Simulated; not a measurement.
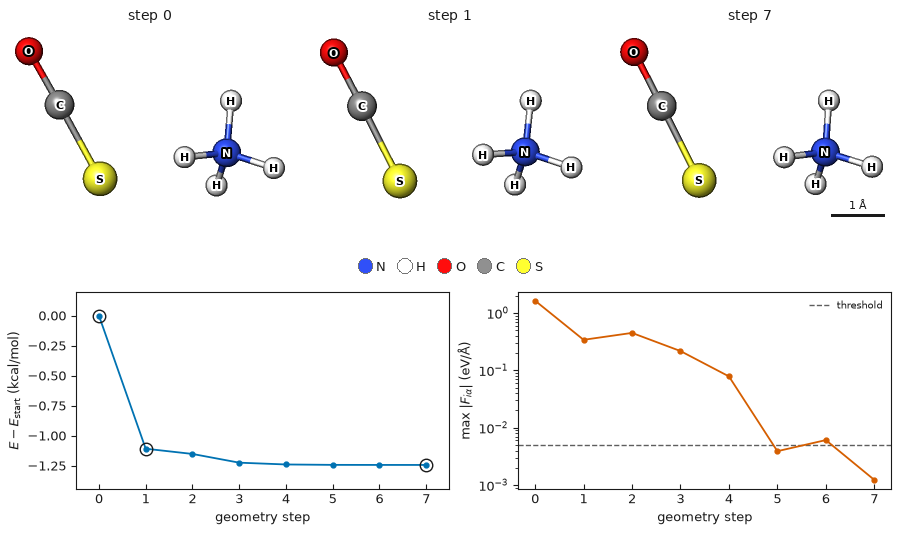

Frames of a relaxation of CH$_{4}$NOS (charge +1), marked on the history of the run. Style: ball-and-stick. Shown from a free direction.

Method: RKS PBE0-D4/def2-TZVP. (force threshold 0.005 eV/Å; at most 200 steps)

> Describe the path.

The O atom moves most after the best rigid fit: 0.12 Å. Largest moves by element: O 0.12 Å, C 0.05 Å, H 0.05 Å, S 0.04 Å, N 0.03 Å. Near-neighbour distances that change, for instance: H–N 1.067 → 1.046 Å, C–O 1.163 → 1.142 Å, C–S 1.592 → 1.575 Å, H–N 1.037 → 1.022 Å. After 7 geometry steps the energy has fallen by 1.24 kcal/mol. The largest force component goes from 1.6 to 0.0012 eV/Å. Cost: 11 s on 4 threads of Intel Xeon Platinum 8488C, on a shared host. From step 0 to 1: the O atom moves most (0.11 Å), energy −1.11 kcal/mol. From step 1 to 7: an H atom moves most (0.05 Å), energy −0.14 kcal/mol.

```csv
step,"E − E(0), kcal/mol","largest force component, eV/Å"
0,0.00,1.6348
1,-1.11,0.3403
2,-1.15,0.4489
3,-1.22,0.2168
4,-1.24,0.0784
5,-1.24,0.0039
6,-1.24,0.0061
7,-1.24,0.0012
```

Limits of the set-up: the start holds two separate molecules, 2.2 Å apart at their closest, whose relative position is a soft coordinate.
